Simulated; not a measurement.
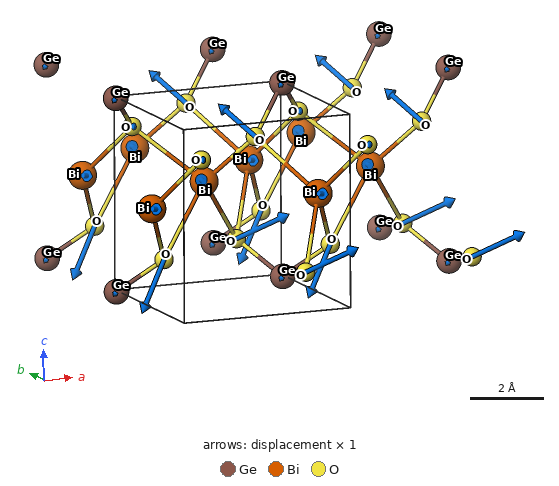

This is a relaxation of solid GeBi2O4 (built on the CdIn2Se4-111 type type). The starting structure is drawn; blue arrows show the displacements (the part carried along by the change of the cell is left out), at their true length.

A ball-and-stick model of the cell of the calculation, reduced to other axes, repeated 2 × 2 × 1 with one cell outlined, seen slightly off an axis. Lengths and directions refer to the drawn axes.

Case: shaken.

Method: DFT, PBEsol, plane waves, PAW. Set-up: plane-wave cutoff 420 eV; k-point mesh 4 × 4 × 4; occupations fermi dirac; smearing width 0.05 eV; no spin polarisation; cell and atoms relaxed; force threshold 0.01 eV/Å; at most 120 steps.

**Describe the change and its energy.**

After 53 accepted moves (68 points after the start) the energy has fallen by 2.682 eV per cell of the calculation. The largest force component goes from 3.7 to 0.0048 eV/Å. Pressure: 3.45 GPa at the start and 0.00 GPa at the end. The line search rejected the trial steps at points 4, 13, 17, 19, 21, 38, 45, 55 and more of the run, counted from 0. The SCF was repeated 4 times at an unchanged geometry on a basis and grid sized afresh for the cell, which shifted the energy by 61.4 meV per cell of the calculation at most. An O atom moves most relative to the cell: 1.92 Å along [2 −3 2]. Largest moves by element: O 1.92 Å, Bi 0.69 Å, Ge 0.17 Å. The drawn cell changes as follows: a 4.956 → 5.241 Å (+5.7 %), b 4.974 → 5.359 Å (+7.8 %), c 5.403 → 4.626 Å (−14.4 %), α 89.4° → 84.3°, β 89.6° → 82.7°, γ 89.4° → 103.9°; the volume changes by −6.9 %. Among the contacts that change: Bi–O 2.645 → 4.642 Å, Bi–O 4.054 → 2.164 Å, Bi–O 2.459 → 4.287 Å, Bi–O 4.034 → 2.416 Å. New near contacts form, among them: Bi–O (4.03 → 2.42 Å), Bi–O (4.05 → 2.16 Å). Near contacts open, among them: Bi–O (2.46 → 4.29 Å). Among the angles between lasting bonds that change: O–Bi–O 126.4° → 161.7°, O–Bi–O 107.6° → 80.9°, O–Bi–O 101.8° → 80.8°. The space group stays P1 (No. 1).

Time and hardware: the PBEsol relaxation behind this (7 atoms in its input) needed 7.9 min (wall time) on 4 threads of Arm Neoverse V1, with a peak memory of 0.57 GiB. Launch command: `dft run input.yaml --threads 4 --pin off --max-ram 4608MiB --backend cpu --events-out ev --progress --plain --runs-dir out`. The host was shared with other jobs. The program was a development build.
